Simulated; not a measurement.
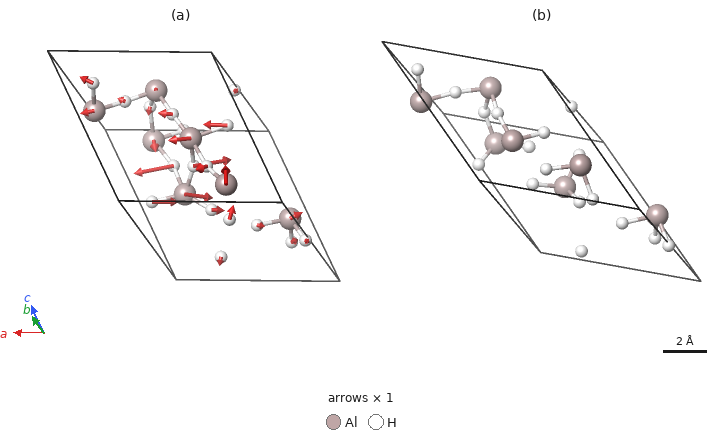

The structure of solid Al7H15 (a generated structure, set up in P1) (coarse preliminary run) before (left) and after (right) a relaxation, at one scale. The red arrows give the displacements (the part carried along by the change of the cell is left out), at their true length.

A ball-and-stick model of the cell of the calculation (origin shifted), seen from a free direction.

Method: DFT PBE, scalar-relativistic, plane waves, PAW. Set-up: plane-wave cutoff 420 eV; k-point mesh 3 × 3 × 3; occupations gaussian; smearing width 0.2 eV; no spin polarisation; cell and atoms relaxed; force threshold 0.025 eV/Å; at most 60 steps.

Question: What changed between the two?

Answer: The run was cut off at its time limit before the relaxation converged, so the last structure is only a point on the way. The largest move relative to the cell is that of an H atom, 2.10 Å along [−3 −2 2]. Largest moves by element: H 2.10 Å, Al 1.52 Å. The volume changes by −33.9 %, with a 7.769 → 7.724 Å (−0.6 %), b 7.839 → 6.737 Å (−14.1 %), c 8.089 → 8.282 Å (+2.4 %), α 67.6° → 62.1°, β 65.4° → 45.9°, γ 67.6° → 60.7°. Near-neighbour distances that change, for instance: Al–Al 5.092 → 2.658 Å, Al–H 1.808 → 4.049 Å, Al–H 1.986 → 4.222 Å, Al–H 3.980 → 1.825 Å. New near contacts form: Al–Al (5.09 → 2.66 Å), Al–H (2.08 → 1.72 Å), Al–H (3.98 → 1.83 Å). Near contacts open: Al–H (1.69 → 3.15 Å), Al–H (1.81 → 4.05 Å). Bond angles that change, for instance: H–Al–H 161.5° → 93.4°, Al–H–Al 172.3° → 111.6°, H–Al–H 89.1° → 119.7°. The space group stays P1 (No. 1). Over 28 geometry steps the energy falls by 309 meV per atom. The largest force component goes from 2.4 to 0.076 eV/Å. Pressure: 1.23 GPa at the start and −0.04 GPa at the end.

The PBE cell relaxation behind this (22 atoms in its input) was stopped at its time limit after 9.7 min of wall time on one thread of Arm Neoverse V2, with a peak memory of 0.68 GiB. Command: `dft run input.yaml --threads 1 --pin off --max-ram 2560MiB --backend cpu --events-out ev --progress --plain --runs-dir out`. The host was shared, so the time is rough. The program was a development build.
